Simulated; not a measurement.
## Single-point calculation, with input and output: EuS

The run: single-point calculation of EuS (Fm-3m, 2 atoms in the cell). Method and program: DFT PBEsol+U, scalar-relativistic, plane waves, PAW, Ueff = 7 eV on Eu f, spin-polarised.

The structure was built on a prototype by a generator; it need not be a known phase. Figures and captions count atoms from 1; the log counts them from 0 in places.

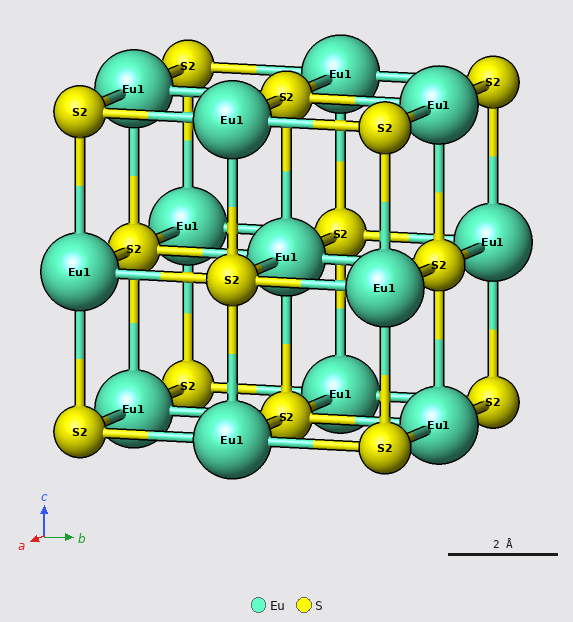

*The structure as given in the input (ball-and-stick view of the cell 4 times as large as that of the calculation, set on its symmetry axes, seen slightly off an axis; atoms are numbered from 1 in the order of the input). An atom can appear more than once, as a periodic image.*

Near neighbours in the periodic cell (some may lie outside the picture): Eu has 6 S at 2.99 Å; S has 6 Eu at 2.99 Å.

Input:
```yaml
crystal:
  lattice:
    - [0.0, 2.98839729, 2.98839729]
    - [2.98839729, 0.0, 2.98839729]
    - [2.98839729, 2.98839729, 0.0]
  atoms:
    - { symbol: Eu, position: [0.5, 0.5, 0.5], spin: 7.0 }
    - { symbol: S, position: [0.0, 0.0, 0.0] }
basis:
  ecutwfc: 420
kpoints:
  mp_grid: { grid: [6, 6, 6] }
hamiltonian:
  xc: pbesol
  hubbard: { sites: [{ species: Eu, l: f, u_eff: 7.0 }] }
scf:
  occupations: { method: gaussian, width: 0.1 }
  lower_state_search: "off"
output:
  forces: true
  stress: true
  eigenvalues: true
  populations: true
  hubbard: { sites: [{ species: Eu, l: f }] }
magnetization:
  spin_polarized: true
```

Launch command:
```bash
dft run input.yaml --threads 8 --pin off --max-ram 14336MiB --backend cpu --events-out ev --progress --plain --runs-dir out
```

Output:
```
Eu: projections on atomic orbitals take those of the free atom [Kr 4d10] 4f7 5s2 5p6 5d0 6s2, of charge +0.00 (hamiltonian.pseudopotentials.projection_atoms); the dataset's partial waves leave at most 1.0e-3 of an orbital's norm unspanned inside its sphere
S: projections on atomic orbitals take those of the free atom [Ne] 3s2 3p4, of charge +0.00 (hamiltonian.pseudopotentials.projection_atoms); the dataset's partial waves leave at most 1.6e-7 of an orbital's norm unspanned inside its sphere
Engine: dft, x86_64-unknown-linux-gnu
Pseudopotentials: kind: paw
Pseudopotential: Eu, paw, valence charge 17, recommended cutoff 420 eV (normal), Eu.paw
Pseudopotential: S, paw, valence charge 6, recommended cutoff 420 eV (normal), S.paw
Functional definition: PBEsol
  exchange = pbesol_x
  correlation = pbesol_c
Crystal: 2 atoms, lattice volume = 53.376 Å³
Basis set: ecut = 420 eV, 1037 PW (Γ), exchange–correlation on 60×60×60 points (8 copies of the dense FFT grid, shifted against one another)
Bands: 19, of which v1, the nominal top of the filled ones, is band 12 counted from 1 (11 counted from 0)
Symmetry: 48 space group operations
Space group: Fm-3m (ITA 225), of the structure as read, at distance tolerance 3.8e-5 Å
Magnetic group: BNS 225.116 (UNI 1618), of the structure as read, at distance tolerance 3.8e-5 Å
k-points: 16 of 216
Non-local potential: Eu, projectors of the file, l = 0: 3, l = 1: 2, l = 2: 2, l = 3: 3
Non-local potential: S, projectors of the file, l = 0: 2, l = 1: 2, l = 2: 2
PAW form: soft (Blöchl's): semilocal exchange-correlation on the pseudo side does not see the compensation charge
PAW frozen core: Eu, regenerated for the run's functional, and the local potential with it (the file was generated under x = pbe(κ = 0.804, μ = 0.2195149727645171), c = pbe(β = 0.06672455060314922))
PAW frozen core: S, regenerated for the run's functional, and the local potential with it (the file was generated under x = pbe(κ = 0.804, μ = 0.2195149727645171), c = pbe(β = 0.06672455060314922))
PAW one-centre angular grid: Eu, 590 points (default); XC on 64 Gauss nodes
PAW one-centre angular grid: S, 110 points (default); XC on 64 Gauss nodes
Initial density: superposition of atomic densities (chi_scale 0.1, normalization cell)
Starting moments: Σ|m| = 7 μB on 1 of 2 sites
Initial wavefunctions: pseudopotential atomic-orbital guess
Functional: x = pbesol(κ = 0.804, μ = 0.12345679012345678), c = pbesol(β = 0.046)
SCF iter   1: F=—  HF=-9551.571381 eV  |F-HF|=—  |Δ(HF+E_count)|=         —  Δρ=2.81e-1 (↑2.81e-1 ↓2.12e-1)  dr2=2.75e0  dr2_m=2.96e1  M=7.000 μB ∫|m|=7.277 μB  β_m=1.00  ethr=3.10e-3  ⟨swp⟩=5.4  Hψ=2894  notcnv=0
preconditioner: auto → none  [insulator: Δε(μ)=1.482 eV  Ē_g=13.528 eV  σ=0.100 eV  W_gap=1.00  n_scr=14 (ndim 8)  ℏωp=23.3 eV  f_vac=0.000  D(μ)=0.00/eV (n_scr^D=0)  ε∞_Penn≈4.0]
SCF iter   2: F=—  HF=-9544.764316 eV  |F-HF|=—  |Δ(HF+E_count)|=    6.81e0  Δρ=3.69e-2 (↑3.69e-2 ↓2.18e-2)  dr2=2.80e-1  dr2_m=3.70e-1  M=7.000 μB ∫|m|=7.188 μB  β_m=1.00  ethr=3.10e-3  ⟨swp⟩=3.2  Hψ=1742  notcnv=0  defer=47
SCF iter   3: F=—  HF=-9547.525907 eV  |F-HF|=—  |Δ(HF+E_count)|=    2.76e0  Δρ=1.04e-2 (↑1.04e-2 ↓4.68e-3)  dr2=5.66e-2  dr2_m=1.00e-2  M=7.000 μB ∫|m|=7.167 μB  β_m=1.00  ethr=1.22e-3  ⟨swp⟩=3.7  Hψ=1453  notcnv=0  defer=50
SCF iter   4: F=—  HF=-9550.476822 eV  |F-HF|=—  |Δ(HF+E_count)|=    2.95e0  Δρ=4.76e-3 (↑4.50e-3 ↓4.76e-3)  dr2=1.10e-2  dr2_m=5.92e-3  M=7.000 μB ∫|m|=7.155 μB  β_m=0.30  ethr=2.46e-4  ⟨swp⟩=2.9  Hψ=1235  notcnv=0  defer=51
SCF iter   5: F=—  HF=-9552.128223 eV  |F-HF|=—  |Δ(HF+E_count)|=    1.65e0  Δρ=5.08e-3 (↑4.20e-3 ↓5.08e-3)  dr2=3.76e-4  dr2_m=1.04e-2  M=7.000 μB ∫|m|=7.147 μB  β_m=0.30  ethr=4.80e-5  ⟨swp⟩=3.0  Hψ=1251  notcnv=0  defer=49
Mixer restart at iter 5: flushing history
spin-set hold released at iteration 5 (site moments contracting): the magnetisation degrees of freedom join the quasi-Newton model from the next iteration; the mixer history was flushed
SCF iter   6: F=—  HF=-9552.766677 eV  |F-HF|=—  |Δ(HF+E_count)|=   6.38e-1  Δρ=5.31e-3 (↑3.15e-3 ↓5.31e-3)  dr2=1.86e-3  dr2_m=8.50e-3  M=7.000 μB ∫|m|=7.145 μB  β_m=0.65  ethr=1.63e-6  ⟨swp⟩=3.1  Hψ=1330  notcnv=0  defer=49
SCF iter   7: F=—  HF=-9553.407556 eV  |F-HF|=—  |Δ(HF+E_count)|=   6.41e-1  Δρ=7.07e-3 (↑7.07e-3 ↓7.11e-4)  dr2=2.22e-2  dr2_m=6.82e-3  M=7.000 μB ∫|m|=7.135 μB  β_m=0.52  ethr=1.63e-6  ⟨swp⟩=4.4  Hψ=1903  notcnv=0  defer=49
SCF iter   8: F=—  HF=-9553.398283 eV  |F-HF|=—  |Δ(HF+E_count)|=   9.27e-3  Δρ=1.48e-3 (↑1.48e-3 ↓1.34e-3)  dr2=4.11e-5  dr2_m=9.67e-4  M=7.000 μB ∫|m|=7.140 μB  β_m=0.68  ethr=1.63e-6  ⟨swp⟩=3.2  Hψ=1444  notcnv=0  defer=50
SCF iter   9: F=—  HF=-9553.399276 eV  |F-HF|=—  |Δ(HF+E_count)|=   9.93e-4  Δρ=4.66e-4 (↑4.66e-4 ↓4.41e-4)  dr2=7.54e-5  dr2_m=9.20e-5  M=7.000 μB ∫|m|=7.140 μB  β_m=0.76  ethr=1.79e-7  ⟨swp⟩=2.5  Hψ=1151  notcnv=0  defer=50
SCF iter  10: F=—  HF=-9553.399329 eV  |F-HF|=—  |Δ(HF+E_count)|=   5.32e-5  Δρ=1.92e-4 (↑1.92e-4 ↓1.50e-4)  dr2=7.46e-5  dr2_m=4.78e-6  M=7.000 μB ∫|m|=7.141 μB  β_m=0.60  ethr=1.79e-7  ⟨swp⟩=2.8  Hψ=987  notcnv=0  defer=50
SCF iter  11: F=—  HF=-9553.399305 eV  |F-HF|=—  |Δ(HF+E_count)|=   2.38e-5  Δρ=2.63e-5 (↑1.72e-5 ↓2.63e-5)  dr2=3.56e-8  dr2_m=2.10e-7  M=7.000 μB ∫|m|=7.141 μB  β_m=0.71  ethr=4.35e-10  ⟨swp⟩=9.6  Hψ=4095  notcnv=0
SCF iter  12: F=-9553.399305 eV  HF=-9553.399305 eV  |F-HF|=3.15e-9  |Δ(HF+E_count)|=   1.36e-7  Δρ=2.34e-6 (↑2.34e-6 ↓1.82e-6)  dr2=6.60e-10  dr2_m=1.61e-9  M=7.000 μB ∫|m|=7.141 μB  ethr=1.55e-10  ⟨swp⟩=5.3  Hψ=2194  notcnv=0
SCF 1 converged in 12 iterations: F = -9553.399305 eV  dr2 = 6.60e-10
  greatest PAW one-centre occupation: 1.000 electrons in one spin orbital (limit 2), on the Eu atom at site 0 (counted from 0), in its partial waves of l = 0
```

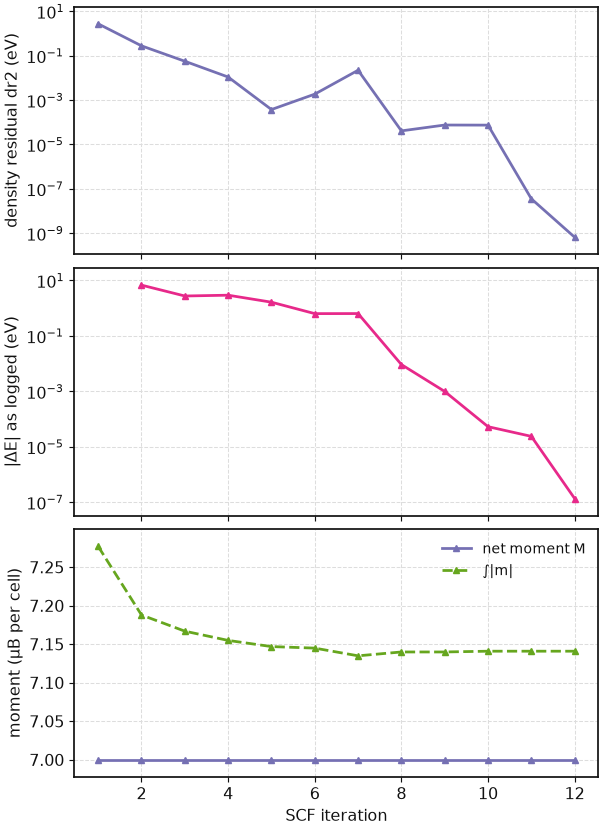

*Convergence of the self-consistent field: density residual dr2, size of the energy change and magnetic moment against the SCF iteration.*

The residual falls unevenly and jumps up by a factor of two or more 2 times on the way down. The net moment stays at 7.0 μB per cell.

```
SCF converged after 12 iterations
Magnetization: 7.0000 μB (15.0000 up, 8.0000 down)
Absolute magnetization: 7.1405 μB (∫|ρ↑−ρ↓|, with the PAW one-centre terms)
Spin contamination: 0.0091 ħ² per cell (⟨S²⟩ above its minimum at these occupations)
Per-site moments (μB) at R_I (Å): [(6.8685788411475555, 1.232713882125), (-0.06668824914191371, 1.232713882125)]
Free energy (F): -9553.399305 eV
Harris-Foulkes:  -9553.399305 eV  (|F-HF|=3.15e-9)
Internal energy: -9553.399305 eV  (E = F + TS)
E sigma→0 (E₀):  -9553.399305 eV
Fermi energy:    8.930426 eV
--- Per-component energies (eV) ---
  E_band       = -27.059489
  E_kinetic    = 457.390747
  E_local      = -2178.397091  (includes V_loc(G=0)·N_el)
  E_nonlocal   = 511.883170
  E_hartree    = 865.301715
  E_xc         = -271.737690
  E_vxc        = -289.365808  (∫ρ·V_xc dr)
  E_hubbard    = 0.131320  (on-site DFT+U / exact-exchange correction)
  E_vhub       = -24.191184  (the Hubbard potential's part of the band-sum identity)
  E_paw        = -6875.830043  (= ΣΔE_a)
  E_vpaw       = -234.983864  (= ΣTr[D̂ρ^β])
  E_aug_tail   = 0.000001  (compensation charges beyond the density's cutoff)
  E_ewald      = -2062.790215
  E_core_change = 0.648780  (= ΣΔE_core)
  E_smearing   = -0.000000  (= −TS)
  E_closure    = 0.000000  (closes the sum)
  Σ components = -9553.399305   (vs F -9553.399305, Δ=0.00e0)
--- Forces (eV/Å), atoms counted from 1 ---
  atom   1  Eu     0.00000000    -0.00000000    -0.00000000
  atom   2  S     -0.00000000     0.00000000    -0.00000000
  max |Σ_I F_I| component: 7.14e-29 eV/Å
--- Stress (GPa, compression-positive) ---
       -2.312335      -0.000000       0.000000
        0.000000      -2.312335       0.000000
        0.000000       0.000000      -2.312335
  P = ⅓ Tr σ = -2.3123 GPa (-23.123 kbar)
--- Band table (eV; the first three rows and the last of 32) ---
  k-point 0 ↑: bands = ["-30.8079", "-9.6077", "-9.6077", "-9.6077", "-3.3076", "6.3993", "6.3993", "6.3993", "7.0270", "7.2332", "7.2332", "7.2332", "8.5189", "8.5189", "8.5189", "10.8586", "11.2737", "11.2737", "11.2737"]
  k-point 1 ↑: bands = ["-30.8046", "-9.7006", "-9.6141", "-9.6141", "-3.1066", "6.0254", "6.3832", "6.3832", "7.0504", "7.1939", "7.1939", "7.2344", "7.8185", "8.0336", "8.0336", "11.3227", "11.7594", "11.7594", "12.2179"]
  k-point 2 ↑: bands = ["-30.7981", "-9.8753", "-9.6270", "-9.6270", "-2.6992", "5.1782", "6.3332", "6.3332", "7.0800", "7.1219", "7.1219", "7.2371", "7.3331", "7.4090", "7.4090", "11.9665", "12.9439", "12.9439", "13.8285"]
  k-point 15 ↓: bands = ["-27.6767", "-7.5616", "-7.4604", "-7.4584", "-2.7739", "6.4155", "6.4497", "6.7998", "11.1900", "13.8931", "14.2894", "15.2235", "16.2242", "16.3519", "18.0633", "18.5230", "18.6442", "18.7638", "18.8250"]
Occupation matrices written to [file]
--- Löwdin populations: 2 sites ---
  site symbol       q [e]    m [muB]
     0     Eu     16.6948     7.0827
     1      S      6.2741    -0.0891
  spilling = 0.001356 (of n_electrons = 23.000000)
--- Occupation matrices: 1 shell (run DFT+U table (all-electron-ortho-atomic); ε = 4.96e-4) ---
  Eu0 f_4F: site group Oh (m-3m)
  Eu0 f_4F up     Tr n = 6.9746  λ = 0.995 0.995 0.995 0.997 0.997 0.997 0.997  [3× z3 0.33 (T1u 1.00) T1u(1.00) | 4× z(x2-y2) 0.25 (T2u 0.75) T2u(0.75)]
  Eu0 f_4F dn     Tr n = 0.0122  λ = 0.000 0.001 0.001 0.001 0.003 0.003 0.003  [xyz 1.00 (A2u 1.00) A2u(1.00) | 3× z(x2-y2) 0.33 (T2u 1.00) T2u(1.00) | 3× z3 0.33 (T1u 1.00) T1u(1.00)]
  Tr n, λ and their labels are of the run-group-symmetrised matrices; stabiliser: 48 of 96 elements of G0×{1,Θ} (closed), max defect 3.8e-15 at τ = 1.1e-4
```

File populations.tsv:
```
# site	symbol	l	j	q_up	q_dn
# orbitals = lowdin
# n_electrons = 23.000000
# spilling = 0.001356
# projection_atom_Eu: [Kr 4d10] 4f7 5s2 5p6 5d0 6s2
# projection_atom_S: [Ne] 3s2 3p4
0	Eu	0_5S	-	0.976469	0.979061
0	Eu	0_6S	-	0.195234	0.180346
0	Eu	1_5P	-	2.991523	2.986006
0	Eu	2_5D	-	0.747850	0.644069
0	Eu	3_4F	-	6.977643	0.016558
1	S	0_3S	-	0.794048	0.800098
1	S	1_3P	-	2.298436	2.381475
```

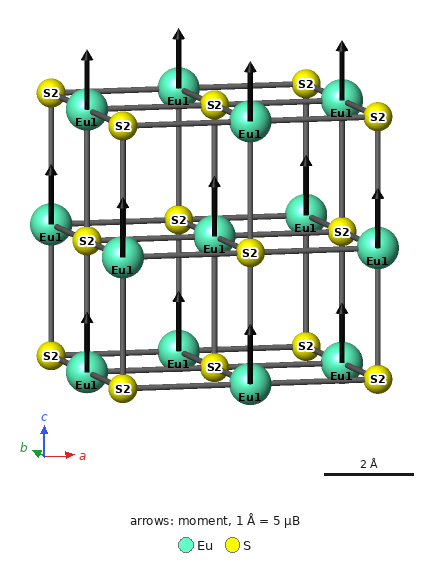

*Magnetic moments of the sites as black arrows (ball-and-stick view of the cell 4 times as large as that of the calculation, set on its symmetry axes, seen slightly off an axis; atoms are numbered from 1 in the order of the input); small moments hardly show. The run is collinear, so the axis drawn is arbitrary.*

Site moments: Eu1 (6.87 μB); S2 (−0.07 μB). They are counted near the atoms and needn't add up to the moment of the cell.

Key numbers:

| quantity | value |
| --- | --- |
| outcome | converged |
| space group (tolerance 0.01 Å) | Fm-3m (225) |
| electrons treated | 23 |
| free energy | −9553.3993 eV |
| Fermi energy | 8.930 eV |
| gap on the k-point mesh | 0.82 eV |
| net moment of the cell | 7.00 μB |
| integrated absolute moment | 7.14 μB |
| pressure | −2.31 GPa |
| largest force (length of the vector) | under 0.001 eV/Å |
| hardware | 8 threads of AMD EPYC (Zen 5), 32 GiB of memory available, shared host |
| wall time | 0.57 s (CPU time 2.7 s) |
| peak memory | 0.47 GiB |

The electronic state found may not be the lowest one. DFT+U on an f shell has many self-consistent states, and spin–orbit coupling is left out here.
